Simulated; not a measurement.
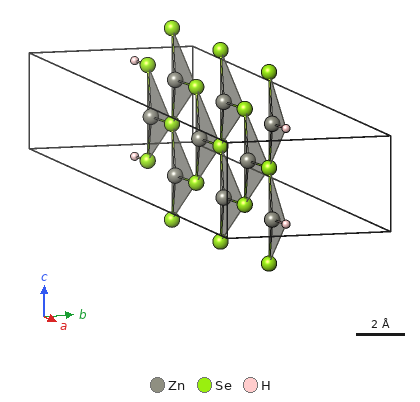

Figure 1. The starting structure (polyhedral view of the cell of the calculation, with the vacuum cut short, seen slightly off an axis; polyhedra are completed across the faces of the cell). An atom can appear more than once, as a periodic image.

Geometry relaxation, with input and output: Zn3HSe3 (part 1 of 3)

- system: Zn3HSe3 (14 atoms in the cell)
- method: DFT PBE, scalar-relativistic, plane waves, PAW

The run did not end well. It belongs to a series of runs on one base structure; here: zigzag ribbon, 6 formula units a period, edges capped with H.

Input:
```yaml
crystal:
  lattice:
    - [30.9, 0.0, 0.0]
    - [0.0, 9.5, 0.0]
    - [0.0, 0.0, 4.0891729351]
  atoms:
    - { symbol: Zn, position: [0.2312968183, 0.4885238531, 0.5] }
    - { symbol: Zn, position: [0.3459028908, 0.4885238531, 1.0] }
    - { symbol: Zn, position: [0.4605089634, 0.4885238531, 0.5] }
    - { symbol: Zn, position: [0.575115036, 0.4885238531, 0.0] }
    - { symbol: Zn, position: [0.6897211085, 0.4885238531, 0.5] }
    - { symbol: Zn, position: [0.8043271811, 0.4885238531, 0.0] }
    - { symbol: Se, position: [0.1930947941, 0.5114761469, 1.0] }
    - { symbol: Se, position: [0.3077008666, 0.5114761469, 0.5] }
    - { symbol: Se, position: [0.4223069392, 0.5114761469, 0.0] }
    - { symbol: Se, position: [0.5369130118, 0.5114761469, 0.5] }
    - { symbol: Se, position: [0.6515190843, 0.5114761469, 0.0] }
    - { symbol: Se, position: [0.7661251569, 0.5114761469, 0.5] }
    - { symbol: H, position: [0.854276412, 0.5035289405, 0.0] }
    - { symbol: H, position: [0.145723588, 0.4972455156, 1.0] }
basis:
  ecutwfc: 420
kpoints:
  mp_grid: { grid: [1, 1, 13] }
hamiltonian:
  xc: pbe
scf:
  occupations: { method: gaussian, width: 0.05 }
output:
  forces: true
  stress: true
  eigenvalues: true
  populations: true
  write_density: true
  write_potential: true
  elf: true
  volumetric_format: npy
relax:
  adjacent_minimum: "off"
  f_tol: 0.02
  max_steps: 45
  cell: { fix: [a, b, alpha, beta, gamma], stress_tol: 0.03 }
```

Launched with:
```bash
dft run input.yaml --threads 4 --pin off --max-ram 11264MiB --backend cpu --events-out ev --progress --plain --runs-dir out
```

What the program printed:
```
Engine: dft, x86_64-unknown-linux-gnu
Pseudopotentials: kind: paw
Pseudopotential: Zn, paw, valence charge 12, recommended cutoff 420 eV (normal), Zn.paw
Pseudopotential: Se, paw, valence charge 16, recommended cutoff 420 eV (normal), Se.paw
Pseudopotential: H, paw, valence charge 1, recommended cutoff 420 eV (normal), H.paw
Functional definition: PBE
  parameter kappa = 0.804
  parameter beta = 0.06672455060314922
  exchange = pbe_x(kappa = kappa, mu = beta*pi^2/3)
  correlation = pbe_c(beta = beta)
Crystal: 14 atoms, lattice volume = 1200.377 Å³
Basis set: ecut = 420 eV, 23429 PW (Γ), exchange–correlation on 432×128×60 points (8 copies of the dense FFT grid, shifted against one another)
Bands: 102, of which v1, the nominal top of the filled ones, is band 85 counted from 1 (84 counted from 0)
Symmetry: 2 space group operations
Space group: Pm (ITA 6), of the structure as read, at distance tolerance 1.1e-4 Å
k-points: 7 of 13
Non-local potential: Zn, projectors of the file, l = 0: 2, l = 1: 2, l = 2: 3, l = 3: 1
Non-local potential: Se, projectors of the file, l = 0: 2, l = 1: 2, l = 2: 3, l = 3: 1
Non-local potential: H, projectors of the file, l = 0: 2, l = 1: 1
PAW form: soft (Blöchl's): semilocal exchange-correlation on the pseudo side does not see the compensation charge
PAW one-centre angular grid: Zn, 590 points (default); XC on 64 Gauss nodes
PAW one-centre angular grid: Se, 590 points (default); XC on 64 Gauss nodes
PAW one-centre angular grid: H, 110 points (default); XC on 64 Gauss nodes
Initial density: superposition of atomic densities (neutral atoms: chi_scale 0, normalization atom), corrected by the library's trained network
Initial wavefunctions: pseudopotential atomic-orbital guess
Functional: x = pbe(κ = 0.804, μ = 0.2195149727645171), c = pbe(β = 0.06672455060314922)
SCF iter   1: F=—  HF=-52764.585390 eV  |F-HF|=—  |Δ(HF+E_count)|=         —  Δρ=2.21e-3  dr2=1.44e0  ethr=1.77e-3  ⟨swp⟩=7.9  Hψ=3184  notcnv=0
preconditioner: auto → Resta (q_TF=auto, 1.970 Å⁻¹)  ε∞=2.2  [insulator: Δε(μ)=1.973 eV  Ē_g=10.077 eV  σ=0.050 eV  W_gap=1.00  n_scr=156 (ndim 8)  ℏωp=11.2 eV  f_vac=0.694  D(μ)=0.00/eV (n_scr^D=0)  ε∞_Penn≈2.2  vacuum switching on, ρ_ref=7.4e-3 e/Å³]
SCF iter   2: F=—  HF=-52764.417356 eV  |F-HF|=—  |Δ(HF+E_count)|=   1.68e-1  Δρ=6.64e-3  dr2=9.10e0  ethr=8.46e-4  ⟨swp⟩=3.0  Hψ=953  notcnv=0  defer=79  recentre
preconditioner: auto → LDOS  [insulator: Δε(μ)=0.056 eV  Ē_g=9.658 eV  σ=0.050 eV  W_gap=0.53  n_scr=156 (ndim 8)  ℏωp=11.2 eV  f_vac=0.693  D(μ)=8.22/eV (n_scr^D=28)  ε∞_Penn≈2.4  β→1.0]
SCF iter   3: F=—  HF=-52764.371663 eV  |F-HF|=—  |Δ(HF+E_count)|=   4.57e-2  Δρ=1.69e-3  dr2=9.09e-1  ethr=8.46e-4  ⟨swp⟩=2.7  Hψ=924  notcnv=0  defer=69
SCF iter   4: F=—  HF=-52764.223119 eV  |F-HF|=—  |Δ(HF+E_count)|=   1.49e-1  Δρ=1.49e-3  dr2=5.64e-1  ethr=5.35e-4  ⟨swp⟩=2.3  Hψ=875  notcnv=0  defer=70
SCF iter   5: F=—  HF=-52764.086458 eV  |F-HF|=—  |Δ(HF+E_count)|=   1.37e-1  Δρ=8.72e-4  dr2=6.82e-2  ethr=3.32e-4  ⟨swp⟩=2.9  Hψ=888  notcnv=0  defer=77
SCF iter   6: F=—  HF=-52764.084583 eV  |F-HF|=—  |Δ(HF+E_count)|=   1.87e-3  Δρ=5.16e-4  dr2=6.70e-2  ethr=4.01e-5  ⟨swp⟩=1.7  Hψ=704  notcnv=0  defer=77
SCF iter   7: F=—  HF=-52764.084114 eV  |F-HF|=—  |Δ(HF+E_count)|=   4.69e-4  Δρ=8.03e-4  dr2=1.36e-1  ethr=3.94e-5  ⟨swp⟩=2.0  Hψ=721  notcnv=0  defer=77
SCF iter   8: F=—  HF=-52764.078832 eV  |F-HF|=—  |Δ(HF+E_count)|=   5.28e-3  Δρ=1.16e-4  dr2=3.67e-4  ethr=3.94e-5  ⟨swp⟩=1.0  Hψ=826  notcnv=0  defer=77
SCF iter   9: F=—  HF=-52764.078954 eV  |F-HF|=—  |Δ(HF+E_count)|=   1.22e-4  Δρ=1.05e-4  dr2=3.04e-3  ethr=2.16e-7  ⟨swp⟩=2.0  Hψ=986  notcnv=0  defer=77
SCF iter  10: F=—  HF=-52764.078797 eV  |F-HF|=—  |Δ(HF+E_count)|=   1.57e-4  Δρ=2.80e-5  dr2=4.48e-5  ethr=2.16e-7  ⟨swp⟩=2.0  Hψ=682  notcnv=0  defer=77
SCF iter  11: F=—  HF=-52764.079081 eV  |F-HF|=—  |Δ(HF+E_count)|=   2.84e-4  Δρ=1.51e-5  dr2=4.89e-6  ethr=2.64e-8  ⟨swp⟩=2.0  Hψ=907  notcnv=0  defer=77
SCF iter  12: F=—  HF=-52764.079082 eV  |F-HF|=—  |Δ(HF+E_count)|=   1.23e-6  Δρ=7.17e-6  dr2=6.32e-7  ethr=2.88e-9  ⟨swp⟩=2.0  Hψ=951  notcnv=0  defer=77
SCF iter  13: F=—  HF=-52764.079083 eV  |F-HF|=—  |Δ(HF+E_count)|=   8.79e-7  Δρ=3.79e-6  dr2=1.78e-7  ethr=3.72e-10  ⟨swp⟩=2.0  Hψ=994  notcnv=0  defer=77
SCF iter  14: F=—  HF=-52764.079084 eV  |F-HF|=—  |Δ(HF+E_count)|=   3.72e-7  Δρ=2.44e-6  dr2=2.15e-7  ethr=5.88e-11  ⟨swp⟩=22.7  Hψ=6179  notcnv=0
SCF iter  15: F=—  HF=-52764.079084 eV  |F-HF|=—  |Δ(HF+E_count)|=   6.66e-8  Δρ=1.55e-6  dr2=1.52e-7  ethr=1.05e-10  ⟨swp⟩=2.0  Hψ=941  notcnv=0
SCF iter  16: F=-52764.079084 eV  HF=-52764.079084 eV  |F-HF|=9.55e-9  |Δ(HF+E_count)|=   4.58e-8  Δρ=7.22e-7  dr2=1.38e-8  ethr=5.88e-11  ⟨swp⟩=8.7  Hψ=4459  notcnv=0
SCF 1 converged in 16 iterations: F = -52764.079084 eV  dr2 = 1.38e-8
  greatest PAW one-centre occupation: 1.000 electrons in one spin orbital (limit 2), on the Se atom at site 6 (counted from 0), in its partial waves of l = 2
relax step   1: F+E_penalty+E_count = -52764.07908372 eV  Δ(F+E_penalty+E_count) = +0.000e0 eV  max|allowed force component| = 6.449e-1 eV/Å  Δτ_max = 0.0000 Å  P = +0.155 GPa  Ω = 1200.377 Å³  fix = [a, b, alpha, beta, gamma]  reactions: a -0.150, b +0.026 GPa; gamma +0.061 GPa/rad  (16 SCF iters, dr2 threshold 1.00e-7 eV, accepted)
Crystal: 14 atoms, lattice volume = 1205.698 Å³
Basis set: ecut = 420 eV, 23497 PW (Γ), exchange–correlation on 432×128×60 points (8 copies of the dense FFT grid, shifted against one another)
Initial density: handed on by an earlier stage of this run
Initial wavefunctions: those handed on with the density
iter 1 solved again at ethr=2.09e-5 eV; its pass at ethr=3.10e-3 eV (dr2=3.55e-2 eV) is discarded
SCF iter   1: F=—  HF=-52764.198974 eV  |F-HF|=—  |Δ(HF+E_count)|=         —  Δρ=1.79e-3  dr2=3.55e-2  ethr=2.09e-5  ⟨swp⟩=2.9  Hψ=2866  notcnv=0
preconditioner: auto → LDOS  [metal: Δε(μ)=0.050 eV  Ē_g=9.779 eV  σ=0.050 eV  W_gap=0.50  n_scr=156 (ndim 8)  ℏωp=11.2 eV  f_vac=0.693  D(μ)=4.01/eV (n_scr^D=12)  β→1.0]
SCF iter   2: F=—  HF=-52764.192969 eV  |F-HF|=—  |Δ(HF+E_count)|=   6.01e-3  Δρ=8.15e-4  dr2=9.80e-3  ethr=2.09e-5  ⟨swp⟩=2.3  Hψ=1221  notcnv=0
SCF iter   3: F=—  HF=-52764.190955 eV  |F-HF|=—  |Δ(HF+E_count)|=   2.01e-3  Δρ=4.00e-4  dr2=1.67e-3  ethr=5.77e-6  ⟨swp⟩=2.0  Hψ=1234  notcnv=0
SCF iter   4: F=—  HF=-52764.190653 eV  |F-HF|=—  |Δ(HF+E_count)|=   3.02e-4  Δρ=1.74e-4  dr2=3.65e-4  ethr=9.85e-7  ⟨swp⟩=2.0  Hψ=1387  notcnv=0
SCF iter   5: F=—  HF=-52764.190793 eV  |F-HF|=—  |Δ(HF+E_count)|=   1.40e-4  Δρ=8.82e-5  dr2=1.15e-4  ethr=2.15e-7  ⟨swp⟩=2.0  Hψ=977  notcnv=0
SCF iter   6: F=—  HF=-52764.190813 eV  |F-HF|=—  |Δ(HF+E_count)|=   2.03e-5  Δρ=5.32e-5  dr2=4.15e-5  ethr=6.76e-8  ⟨swp⟩=2.0  Hψ=974  notcnv=0
SCF iter   7: F=—  HF=-52764.190820 eV  |F-HF|=—  |Δ(HF+E_count)|=   7.18e-6  Δρ=1.59e-5  dr2=7.68e-6  ethr=2.44e-8  ⟨swp⟩=2.0  Hψ=945  notcnv=0
SCF iter   8: F=—  HF=-52764.190823 eV  |F-HF|=—  |Δ(HF+E_count)|=   2.41e-6  Δρ=1.07e-5  dr2=2.17e-6  ethr=4.52e-9  ⟨swp⟩=2.0  Hψ=792  notcnv=0
SCF iter   9: F=-52764.190824 eV  HF=-52764.190824 eV  |F-HF|=2.85e-7  |Δ(HF+E_count)|=   6.75e-7  Δρ=3.94e-6  dr2=3.23e-7  ethr=8.24e-10  ⟨swp⟩=16.7  Hψ=6102  notcnv=0
the search or the solves at the SCF's close seem to have found levels that the self-consistency loop had missed (the run counts 1). By its estimate they hold under 1e-12 electrons; where the run keeps them, the occupations were computed again with them
SCF 2 converged in 9 iterations: F = -52764.190824 eV  dr2 = 3.23e-7
  Residual-converged pass: ⟨swp⟩=1.1  Hψ=743  notcnv=0  max |occ|·‖R‖ = 7.0e-9 eV (tolerance 1.0e-8 eV)  dr2=3.23e-7  dr2_onsite=4.18e-8  max |Δocc| = 2.1e-10
relax step   2: F+E_penalty+E_count = -52764.19082384 eV  Δ(F+E_penalty+E_count) = -1.117e-1 eV  max|allowed force component| = 3.464e-1 eV/Å  Δτ_max = 0.0969 Å  P = +0.042 GPa  Ω = 1205.698 Å³  energy of the carried Pulay correction = -4.844e-4 eV  fix = [a, b, alpha, beta, gamma]  reactions: a -0.158, b +0.035 GPa; gamma +0.035 GPa/rad  (9 SCF iters, dr2 threshold 1.40e-6 eV, accepted)
[... from here on the SCF iterations and repeated set-up lines of each step are left out, up to the last step ...]
SCF 3 converged in 8 iterations: F = -52764.281270 eV  dr2 = 4.10e-7
relax step   3: F+E_penalty+E_count = -52764.28127023 eV  Δ(F+E_penalty+E_count) = -9.045e-2 eV  max|allowed force component| = 1.122e0 eV/Å  Δτ_max = 0.1950 Å  P = -0.103 GPa  Ω = 1208.579 Å³  energy of the carried Pulay correction = -7.458e-4 eV  fix = [a, b, alpha, beta, gamma]  reactions: a -0.193, b +0.006 GPa; gamma +0.077 GPa/rad  (8 SCF iters, dr2 threshold 1.40e-6 eV, accepted)
SCF 4 converged in 8 iterations: F = -52764.340125 eV  dr2 = 5.44e-7
relax step   4: F+E_penalty+E_count = -52764.34012550 eV  Δ(F+E_penalty+E_count) = -5.886e-2 eV  max|allowed force component| = 5.701e-1 eV/Å  Δτ_max = 0.1850 Å  P = -0.079 GPa  Ω = 1207.733 Å³  energy of the carried Pulay correction = -6.691e-4 eV  fix = [a, b, alpha, beta, gamma]  reactions: a -0.091, b +0.021 GPa; gamma +0.027 GPa/rad  (8 SCF iters, dr2 threshold 1.40e-6 eV, accepted)
SCF 5 converged in 9 iterations: F = -52764.375356 eV  dr2 = 2.67e-7
relax step   5: F+E_penalty+E_count = -52764.37535578 eV  Δ(F+E_penalty+E_count) = -3.523e-2 eV  max|allowed force component| = 3.047e-1 eV/Å  Δτ_max = 0.2000 Å  P = -0.030 GPa  Ω = 1203.102 Å³  energy of the carried Pulay correction = -2.484e-4 eV  fix = [a, b, alpha, beta, gamma]  reactions: a -0.040, b +0.010 GPa; gamma +0.001 GPa/rad  (9 SCF iters, dr2 threshold 1.40e-6 eV, accepted)
SCF 6 converged in 7 iterations: F = -52764.407854 eV  dr2 = 1.31e-6
relax step   6: F+E_penalty+E_count = -52764.40785393 eV  Δ(F+E_penalty+E_count) = -3.250e-2 eV  max|allowed force component| = 2.399e-1 eV/Å  Δτ_max = 0.1360 Å  P = -0.054 GPa  Ω = 1196.657 Å³  energy of the carried Pulay correction = +3.399e-4 eV  fix = [a, b, alpha, beta, gamma]  reactions: a -0.168, b +0.006 GPa; gamma +0.031 GPa/rad  (7 SCF iters, dr2 threshold 1.40e-6 eV, accepted)
SCF 7 converged in 6 iterations: F = -52764.400301 eV  dr2 = 8.35e-7
relax step   7: F+E_penalty+E_count = -52764.40030054 eV  Δ(F+E_penalty+E_count) = +7.553e-3 eV  max|allowed force component| = 6.280e-1 eV/Å  Δτ_max = 0.0422 Å  P = +0.020 GPa  Ω = 1195.767 Å³  energy of the carried Pulay correction = +4.214e-4 eV  fix = [a, b, alpha, beta, gamma]  (6 SCF iters, dr2 threshold 1.40e-6 eV, rejected (line search))
SCF 8 converged in 13 iterations: F = -52764.414137 eV  dr2 = 1.78e-11
relax step   8: F+E_penalty+E_count = -52764.41413728 eV  Δ(F+E_penalty+E_count) = -6.283e-3 eV  max|allowed force component| = 1.236e-1 eV/Å  Δτ_max = 0.0207 Å  P = -0.041 GPa  Ω = 1196.257 Å³  energy of the carried Pulay correction = +3.765e-4 eV  fix = [a, b, alpha, beta, gamma]  reactions: a -0.145, b +0.023 GPa; gamma +0.014 GPa/rad  (13 SCF iters, accepted)
SCF 9 converged in 7 iterations: F = -52764.427831 eV  dr2 = 4.93e-7
relax step   9: F+E_penalty+E_count = -52764.42783066 eV  Δ(F+E_penalty+E_count) = -1.369e-2 eV  max|allowed force component| = 6.065e-2 eV/Å  Δτ_max = 0.0981 Å  P = -0.031 GPa  Ω = 1194.765 Å³  energy of the carried Pulay correction = +5.132e-4 eV  fix = [a, b, alpha, beta, gamma]  reactions: a -0.136, b +0.027 GPa; gamma +0.007 GPa/rad  (7 SCF iters, dr2 threshold 9.54e-7 eV, accepted)
SCF 10 converged in 9 iterations: F = -52764.445326 eV  dr2 = 3.59e-8
relax step  10: F+E_penalty+E_count = -52764.44532620 eV  Δ(F+E_penalty+E_count) = -1.750e-2 eV  max|allowed force component| = 1.075e-1 eV/Å  Δτ_max = 0.1441 Å  P = -0.045 GPa  Ω = 1193.527 Å³  energy of the carried Pulay correction = +6.267e-4 eV  fix = [a, b, alpha, beta, gamma]  reactions: a -0.164, b +0.014 GPa; gamma +0.009 GPa/rad  (9 SCF iters, dr2 threshold 2.30e-7 eV, accepted)
SCF 11 converged in 9 iterations: F = -52764.472605 eV  dr2 = 2.13e-7
relax step  11: F+E_penalty+E_count = -52764.47260529 eV  Δ(F+E_penalty+E_count) = -2.728e-2 eV  max|allowed force component| = 2.651e-1 eV/Å  Δτ_max = 0.1925 Å  P = -0.082 GPa  Ω = 1193.282 Å³  energy of the carried Pulay correction = +6.492e-4 eV  fix = [a, b, alpha, beta, gamma]  reactions: a -0.235, b +0.025 GPa; gamma -0.014 GPa/rad  (9 SCF iters, dr2 threshold 7.23e-7 eV, accepted)
SCF 12 converged in 9 iterations: F = -52764.516121 eV  dr2 = 7.68e-7
relax step  12: F+E_penalty+E_count = -52764.51612078 eV  Δ(F+E_penalty+E_count) = -4.352e-2 eV  max|allowed force component| = 4.155e-1 eV/Å  Δτ_max = 0.1918 Å  P = -0.155 GPa  Ω = 1192.134 Å³  energy of the carried Pulay correction = +7.546e-4 eV  fix = [a, b, alpha, beta, gamma]  reactions: a -0.338, b +0.009 GPa; gamma -0.034 GPa/rad  (9 SCF iters, dr2 threshold 1.40e-6 eV, accepted)
SCF 13 converged in 9 iterations: F = -52764.570484 eV  dr2 = 8.06e-7
relax step  13: F+E_penalty+E_count = -52764.57048411 eV  Δ(F+E_penalty+E_count) = -5.436e-2 eV  max|allowed force component| = 4.908e-1 eV/Å  Δτ_max = 0.1906 Å  P = -0.229 GPa  Ω = 1189.346 Å³  energy of the carried Pulay correction = +1.011e-3 eV  fix = [a, b, alpha, beta, gamma]  reactions: a -0.459, b +0.001 GPa; gamma -0.062 GPa/rad  (9 SCF iters, dr2 threshold 1.40e-6 eV, accepted)
SCF 14 converged in 12 iterations: F = -52764.670164 eV  dr2 = 1.27e-8
relax step  14: F+E_penalty+E_count = -52764.67016387 eV  Δ(F+E_penalty+E_count) = -9.968e-2 eV  max|allowed force component| = 3.835e-1 eV/Å  Δτ_max = 0.1943 Å  P = -0.215 GPa  Ω = 1181.675 Å³  energy of the carried Pulay correction = +1.720e-3 eV  fix = [a, b, alpha, beta, gamma]  reactions: a -0.482, b +0.100 GPa; gamma -0.024 GPa/rad  (12 SCF iters, dr2 threshold 1.40e-6 eV, accepted)
SCF 15 converged in 9 iterations: F = -52764.712290 eV  dr2 = 8.54e-7
relax step  15: F+E_penalty+E_count = -52764.71229008 eV  Δ(F+E_penalty+E_count) = -4.213e-2 eV  max|allowed force component| = 7.042e-1 eV/Å  Δτ_max = 0.1911 Å  P = -0.359 GPa  Ω = 1171.716 Å³  energy of the carried Pulay correction = +2.646e-3 eV  fix = [a, b, alpha, beta, gamma]  reactions: a -0.656, b -0.155 GPa; gamma +0.025 GPa/rad  (9 SCF iters, dr2 threshold 1.40e-6 eV, accepted)
SCF 16 converged in 9 iterations: F = -52764.819429 eV  dr2 = 9.34e-7
relax step  16: F+E_penalty+E_count = -52764.81942943 eV  Δ(F+E_penalty+E_count) = -1.071e-1 eV  max|allowed force component| = 3.040e-1 eV/Å  Δτ_max = 0.2000 Å  P = -0.185 GPa  Ω = 1166.483 Å³  energy of the carried Pulay correction = +3.137e-3 eV  fix = [a, b, alpha, beta, gamma]  reactions: a -0.457, b -0.033 GPa; gamma +0.032 GPa/rad  (9 SCF iters, dr2 threshold 1.40e-6 eV, accepted)
SCF 17 converged in 9 iterations: F = -52764.870338 eV  dr2 = 1.04e-6
relax step  17: F+E_penalty+E_count = -52764.87033753 eV  Δ(F+E_penalty+E_count) = -5.091e-2 eV  max|allowed force component| = 1.746e-1 eV/Å  Δτ_max = 0.1941 Å  P = -0.164 GPa  Ω = 1162.004 Å³  energy of the carried Pulay correction = +3.558e-3 eV  fix = [a, b, alpha, beta, gamma]  reactions: a -0.458, b +0.005 GPa; gamma -0.031 GPa/rad  (9 SCF iters, dr2 threshold 1.40e-6 eV, accepted)
SCF 18 converged in 9 iterations: F = -52764.905570 eV  dr2 = 8.48e-7
relax step  18: F+E_penalty+E_count = -52764.90557007 eV  Δ(F+E_penalty+E_count) = -3.523e-2 eV  max|allowed force component| = 3.308e-1 eV/Å  Δτ_max = 0.1944 Å  P = +0.012 GPa  Ω = 1157.915 Å³  energy of the carried Pulay correction = +3.944e-3 eV  fix = [a, b, alpha, beta, gamma]  reactions: a -0.154, b +0.071 GPa; gamma +0.066 GPa/rad  (9 SCF iters, dr2 threshold 1.40e-6 eV, accepted)
SCF 19 converged in 9 iterations: F = -52764.945913 eV  dr2 = 6.15e-7
relax step  19: F+E_penalty+E_count = -52764.94591343 eV  Δ(F+E_penalty+E_count) = -4.034e-2 eV  max|allowed force component| = 2.460e-1 eV/Å  Δτ_max = 0.1952 Å  P = -0.124 GPa  Ω = 1156.712 Å³  energy of the carried Pulay correction = +4.058e-3 eV  fix = [a, b, alpha, beta, gamma]  reactions: a -0.349, b -0.029 GPa; gamma -0.014 GPa/rad  (9 SCF iters, dr2 threshold 1.40e-6 eV, accepted)
SCF 20 converged in 8 iterations: F = -52764.971664 eV  dr2 = 1.06e-6
relax step  20: F+E_penalty+E_count = -52764.97166369 eV  Δ(F+E_penalty+E_count) = -2.575e-2 eV  max|allowed force component| = 1.625e-1 eV/Å  Δτ_max = 0.1925 Å  P = -0.048 GPa  Ω = 1159.529 Å³  energy of the carried Pulay correction = +3.791e-3 eV  fix = [a, b, alpha, beta, gamma]  reactions: a -0.181, b +0.049 GPa; gamma -0.027 GPa/rad  (8 SCF iters, dr2 threshold 1.40e-6 eV, accepted)
SCF 21 converged in 9 iterations: F = -52765.003485 eV  dr2 = 7.88e-7
```

The PBE cell relaxation behind this (14 atoms in its input) was stopped at its time limit after 29 min of wall time on 4 threads of Intel Xeon at 2.5 GHz (Skylake/Cascade Lake), with a peak memory of 2.8 GiB. The host was shared with other jobs. The program was a development build.
